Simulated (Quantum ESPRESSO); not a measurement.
# Band gap under strain: 1T-SnSSe monolayer

Runs of 1T-SnSSe monolayer, by PBE in Quantum ESPRESSO; each point is a run of its own. Spin–orbit coupling is left out.

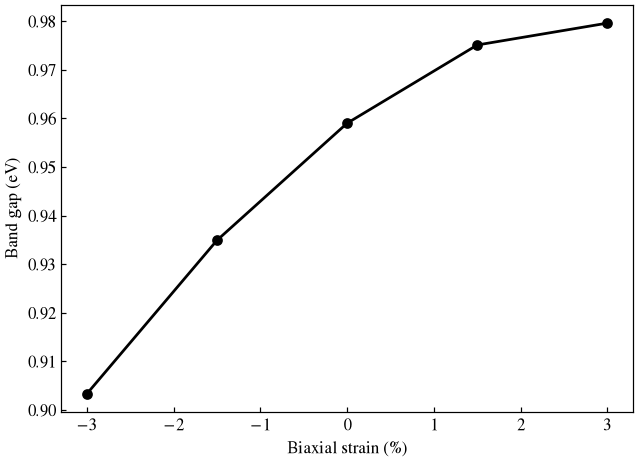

The gap is 0.96 eV in the starting cell, from which the strain counts, 0.90 eV at −3 % and 0.98 eV at +3 %. The gaps are taken between the mesh's k-points, so a finer mesh can make them a little smaller.

```
Biaxial strain (%)  Band gap (eV)
                −3          0.903
              −1.5          0.935
                 0          0.959
               1.5          0.975
                 3          0.980
```

Unless a measurement is named, the values are calculated.

The run (Quantum ESPRESSO, whole script of 5 runs, PBE, SnSeS, k-mesh 12×12×1, cutoff 40 Ry) took 11 min on 2 MPI ranks of Arm Neoverse N1, shared host.

[This study's Quantum ESPRESSO runs used version 7.5.]
